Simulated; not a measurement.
CH₆BN···SiH₄

```xyz
14

B    -1.7606    0.3456    0.1693
Si    1.2611   -1.5992    1.0596
H    -2.2183   -0.3560   -0.6875
H    -2.2323    0.4049    1.2676
H     1.8915   -0.2646    1.2302
N    -0.6449    1.1125   -0.1188
C     0.0574    1.1873   -1.3787
H     0.9043   -1.7991   -0.3669
H     2.2325   -2.6461    1.4717
H     0.0479   -1.6932    1.9075
H    -0.2575    1.7050    0.5996
H    -0.4124    0.5056   -2.0873
H     0.0238    2.1980   -1.7969
H     1.1075    0.8994   -1.2695
```

The product side of a reaction path; geometry: PBE0-D4/def2-TZVP.

Level of theory: RKS PBE0-D4/def2-TZVPP.

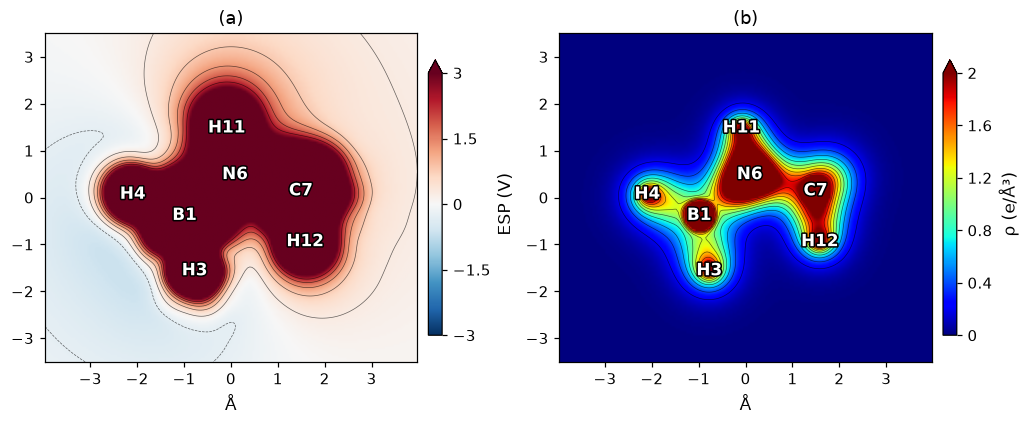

Figure 1. (a) molecular electrostatic potential; (b) total electron density on the plane of atoms N6, C7 and H12.

Question: Interpret the plot.

Answer: Atoms in the plane: B, H, N and C. B–N (1.38 Å): ρ is about 2 e/Å³ halfway. C–N (1.44 Å): ρ is about 2 e/Å³ halfway. N–H (1.01 Å): ρ is about 3 e/Å³ halfway. C–H (1.09 Å): ρ is about 2 e/Å³ halfway. B–H (1.20 Å): the density is about 1.2 e/Å³ at the midpoint. Outside the dense part of the complex the potential is most negative (−0.7 V) near H4.

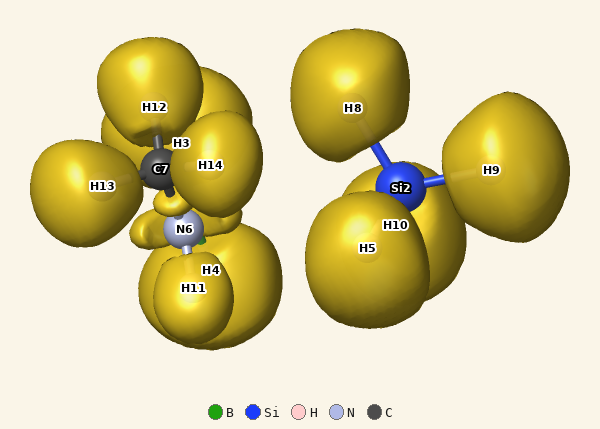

Figure 2. Isosurface of the ELF at 0.85 (yellow), seen from one side. Core shells and regions of very low density are left out.

Question: Describe the localisation domains.

Answer: The ELF exceeds this value in one region between bonded B–N atoms (shared pairs), one region between bonded C–N atoms (shared pairs) and ten regions around hydrogen nuclei. Profiles from the grid: Si2···B1 (3.70 Å): the ELF dips to about 0 between them: a weak contact between the two molecules. B–N (1.38 Å): the ELF peaks at about 0.90 between the atoms: a polar covalent bond.

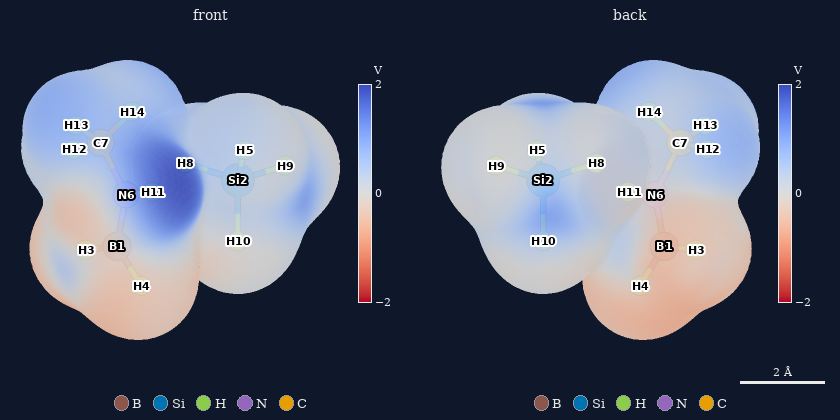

Figure 3. The molecular electrostatic potential painted on the density surface at 0.002 e/bohr³, seen from the front and from behind; the colour scale runs from red (negative) to blue (positive).

Question: Which sites attract a positive test charge, and which a negative one?

Answer: A positive charge is drawn to the negative regions and a negative charge to the positive ones. The most negative region (about −0.6 V) lies over H4, the most positive (about +1.9 V) over H11.

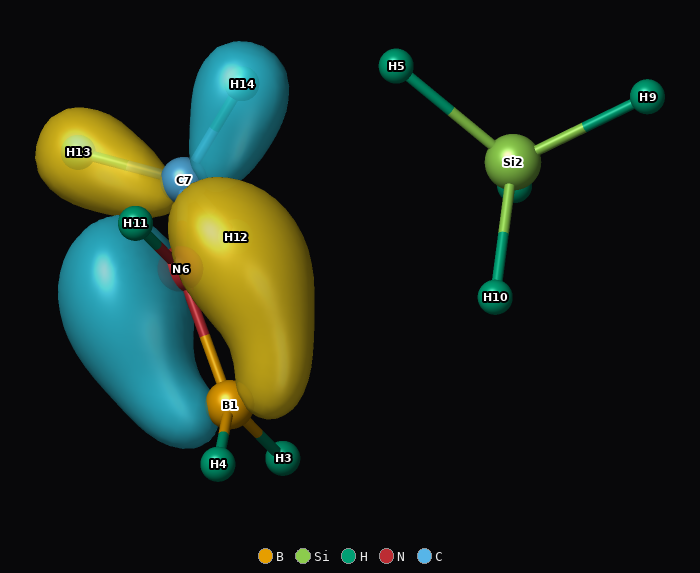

Figure 4. The HOMO at ±0.2 Å⁻³ᐟ² (yellow and cyan are the two phases), seen at a tilt.

Question: Describe this orbital and give its energy.

Answer: It lies mainly on N6 (about 50 %), B1 (about 15 %) and C7 (about 10 %). Its energy is −7.94 eV.

Run time: the PBE0-D4/def2-TZVPP run behind this (14 atoms in its input) took 2.9 s of wall time on 4 threads of Arm Neoverse V1. The command was `dft run in.yaml --threads 4 --pin off --events-out ev --progress --plain --max-ram 9574MiB`. The host was shared, so the time is rough. The program was a development build.
